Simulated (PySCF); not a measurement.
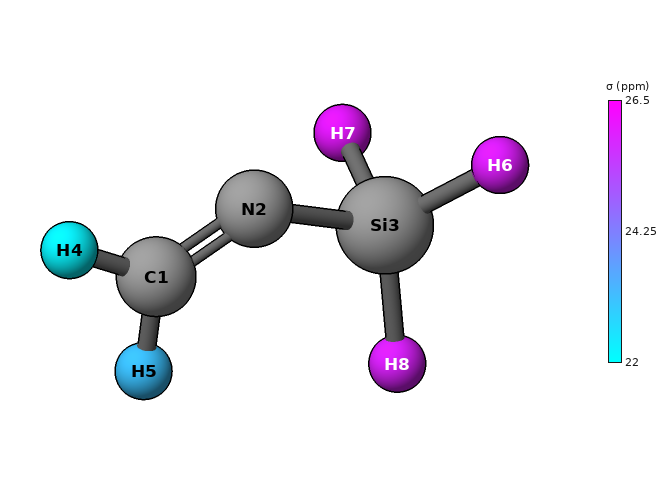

Atoms are coloured by their isotropic NMR shieldings (H only, the others grey). Geometry: a distorted geometry made from a computed GFN2-xTB structure, not a minimum. Method: GIAO PBE0/pcSseg-1 NMR shielding, non-relativistic, gas phase (PySCF 2.14.0).

List the isotropic NMR shieldings of the H atoms.

```csv
atom,σ (ppm)
H4,22.19
H5,23.08
H6,25.95
H7,26.06
H8,25.90
```

Run time: the PBE0/pcSseg-1 NMR shielding run behind this (8 atoms in its input) took 4 s (wall time) on one thread (processor not recorded).
